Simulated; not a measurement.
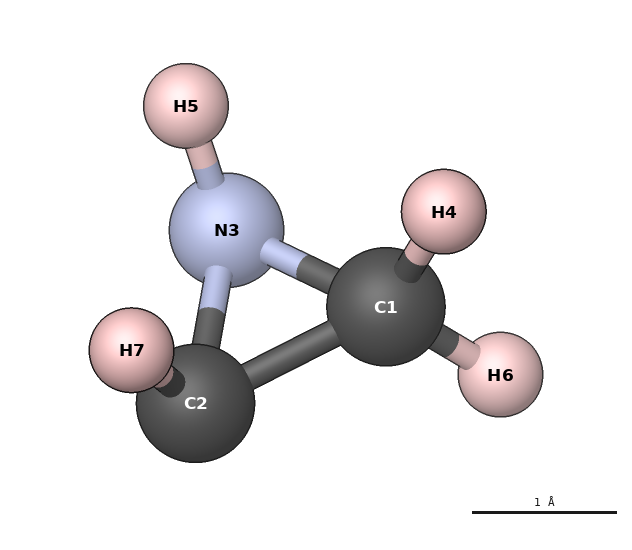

The view is orthographic, and the bar gives the scale. The species has charge −1 and is a spin singlet. Computed geometry: PBE0-D4/def2-TZVPD optimisation. No frequency run is at hand to confirm it as a minimum.

Give an XYZ file in the frame of the picture: x to the right, y up, z towards the viewer, origin at the mean of the atomic positions.

```xyz
7
C2H4N
C    0.63  -0.16  -0.04
C   -0.70  -0.84   0.09
N   -0.48   0.37  -0.83
H    1.03   0.50   0.73
H   -0.77   1.24  -0.37
H    1.43  -0.64  -0.62
H   -1.15  -0.47   1.04
```

Cost: the PBE0-D4/def2-TZVPD run behind this (7 atoms in its input) needed 19 s (wall time) on 2 threads of Arm Neoverse V1. The host was shared, so the time is rough. The program was a development build.
